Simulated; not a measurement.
# C4H4O (SMILES C#COC=C) at BLYP/cc-pVDZ

What is the energy change on altering one bond length of C4H4O at BLYP/cc-pVDZ? 

The results are computed with an electronic-structure code.

49 further runs of the same task are left out: 49 set aside as unsound or not needed. Runs told in other sessions of the task aren't counted.

## 1. The structure to begin with

C4H4O has 9 atoms, charge 0, and is taken as a singlet. SMILES: `C#COC=C`. Geometry: relaxed at PBE0-D4/def2-TZVP. This is one conformer, not always the lowest.

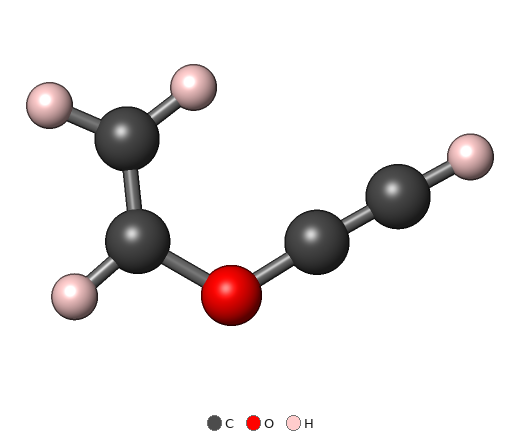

The structure, seen from a chosen angle (carbon dark grey, oxygen red, hydrogen pink).

## 2. The energy at BLYP/cc-pVDZ

The input, job.yaml:

```yaml
basis:
  gaussian: {orbitals: cc-pVDZ}
crystal:
  periodic: [false, false, false]
  atoms:
    - {symbol: C, position_ang: [0.660200, 1.980200, 0.871800]}
    - {symbol: C, position_ang: [0.897000, 0.967400, 0.277900]}
    - {symbol: O, position_ang: [1.206000, -0.111200, -0.369100]}
    - {symbol: C, position_ang: [0.210700, -1.043500, -0.602500]}
    - {symbol: C, position_ang: [-1.047000, -0.935700, -0.221200]}
    - {symbol: H, position_ang: [0.461600, 2.882200, 1.397400]}
    - {symbol: H, position_ang: [0.630300, -1.876400, -1.148800]}
    - {symbol: H, position_ang: [-1.736800, -1.731900, -0.461900]}
    - {symbol: H, position_ang: [-1.407900, -0.073700, 0.325400]}
output: {orbitals: {seedname: orbitals}}
hamiltonian: {xc: {name: BLYP}}
accuracy: high
```

Command:

```console
$ dft run job.yaml --threads 1 --pin off --max-ram 2610MiB --events-out events.jsonl --progress --plain --runs-dir runs
```

The log of the run:

```text
Warning: RAYON_NUM_THREADS=1 ignored (pool sized by the plan → 1); use --threads N
Functional definition: BLYP
  name "BLYP"
  parameter beta = 0.0042
  parameter a = 0.04918
  parameter b = 0.132
  parameter c = 0.2533
  parameter d = 0.349
  exchange = b88_x(beta = beta)
  correlation = lyp_c(a = a, b = b, c = c, d = d)
2045 factors; integrals over basis functions are off by at most 3.0e-9 eV
mean field evaluation 1: about -6244.9740 eV, gradient 6.1e1 eV
mean field evaluation 2: about -6233.9998 eV, gradient 8.5e1 eV
mean field evaluation 4: about -6254.7553 eV, gradient 4.5e0 eV
mean field evaluation 8: about -6254.7976 eV, gradient 4.4e-1 eV
mean field evaluation 16: about -6254.7980 eV, gradient 1.1e-5 eV
mean field -6254.79800983 eV, -229.8595872071 hartree, gradient 5.2e-8 eV, S^2 0.000000; 0 other end points of the search recorded, 0 dependent functions left out
reference -6254.79806517 eV, -229.8595892407 hartree; 18, 18 occupied and 72, 72 virtual orbitals, 2045 factors
Total energy: -6254.79806517 eV, -229.8595892407 hartree
```

It took 5.4 s on 1 thread of Arm Neoverse V2, shared host; peak memory 0.23 GiB.

## 3. The distorted shape, same level

The input, in.yaml:

```yaml
crystal:
  periodic: [false, false, false]
  atoms:
    - {symbol: C, position_ang: [0.763677, 2.099638, 0.907907]}
    - {symbol: C, position_ang: [1.000477, 1.086838, 0.314007]}
    - {symbol: O, position_ang: [1.309477, 0.008238, -0.332993]}
    - {symbol: C, position_ang: [0.314177, -0.924062, -0.566393]}
    - {symbol: C, position_ang: [-0.943523, -0.816262, -0.185093]}
    - {symbol: H, position_ang: [0.565077, 3.001638, 1.433507]}
    - {symbol: H, position_ang: [0.733777, -1.756962, -1.112693]}
    - {symbol: H, position_ang: [-1.736800, -1.731900, -0.461900]}
    - {symbol: H, position_ang: [-1.304423, 0.045738, 0.361507]}
basis:
  gaussian:
    orbitals: cc-pVDZ
accuracy: high
hamiltonian:
  xc: {name: BLYP}
output: {orbitals: {seedname: orbitals}}
```

Command:

```console
$ dft run in.yaml --threads 1 --pin off --max-ram 2610MiB --events-out events.jsonl --progress --plain --runs-dir runs
```

The log of the run:

```text
Warning: RAYON_NUM_THREADS=1 ignored (pool sized by the plan → 1); use --threads N
[... 9 set-up lines as earlier in the session ...]
2047 factors; integrals over basis functions are off by at most 3.2e-9 eV
mean field evaluation 1: about -6245.0159 eV, gradient 6.0e1 eV
mean field evaluation 2: about -6234.8908 eV, gradient 8.3e1 eV
mean field evaluation 4: about -6254.4852 eV, gradient 4.4e0 eV
mean field evaluation 8: about -6254.5289 eV, gradient 4.1e-1 eV
mean field evaluation 16: about -6254.5293 eV, gradient 9.7e-6 eV
mean field -6254.52925983 eV, -229.8497108267 hartree, gradient 4.8e-8 eV, S^2 0.000000; 0 other end points of the search recorded, 0 dependent functions left out
reference -6254.52931592 eV, -229.8497128879 hartree; 18, 18 occupied and 72, 72 virtual orbitals, 2047 factors
Total energy: -6254.52931592 eV, -229.8497128879 hartree
```

It took 5.4 s on 1 thread of Arm Neoverse V2, shared host; peak memory 0.23 GiB.

## 4. Summary of results

At BLYP/cc-pVDZ:

| quantity | value |
| --- | --- |
| first shape: total energy | -229.85959 Eh |
| first shape: HOMO energy | -5.47 eV |
| first shape: LUMO energy | -0.57 eV |
| first shape: HOMO–LUMO gap | 4.90 eV |
| distorted shape: total energy | -229.84971 Eh |
| distorted shape: HOMO energy | -5.49 eV |
| distorted shape: LUMO energy | -0.57 eV |
| distorted shape: HOMO–LUMO gap | 4.92 eV |
| energy change with the C5–H8 bond stretched from 1.081 to 1.243 Å | 0.269 eV |

In words: With the C5–H8 bond stretched from 1.081 to 1.243 Å the energy rises by 0.27 eV (25.9 kJ/mol). The first shape isn't relaxed at this level, so the change isn't measured from a minimum.
